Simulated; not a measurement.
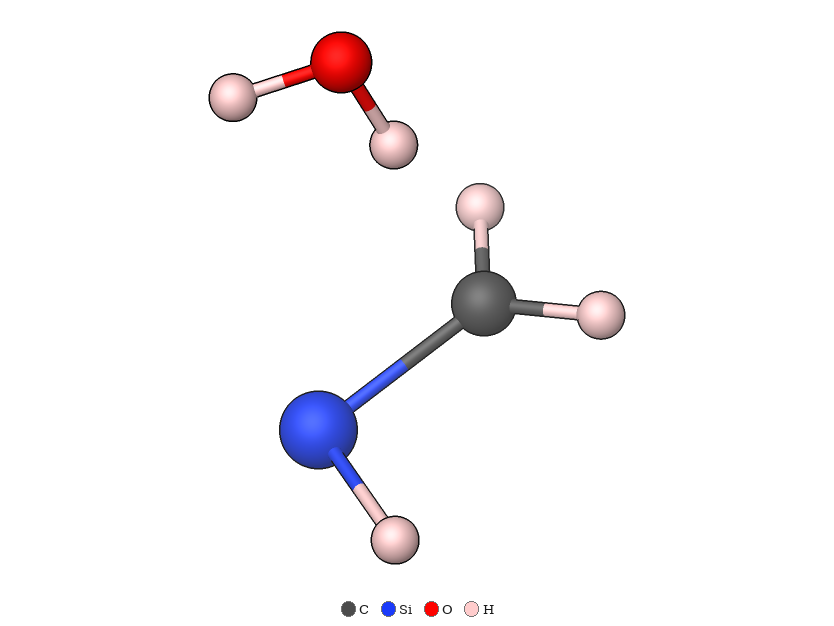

The species has charge −1 and is a spin singlet. The geometry was computed by an optimisation with PBE-D4/def2-SVPD. No frequency run is at hand to confirm it as a minimum. Level of theory: RKS PBE-D4/def2-SVPD.

### What is the dispersion correction?

−13.9 kJ/mol.

Run time: the run behind this (8 atoms in its input) took 34 s of wall time on 2 threads of Arm Neoverse V2. The host was shared, so the time is rough. The program was a development build.
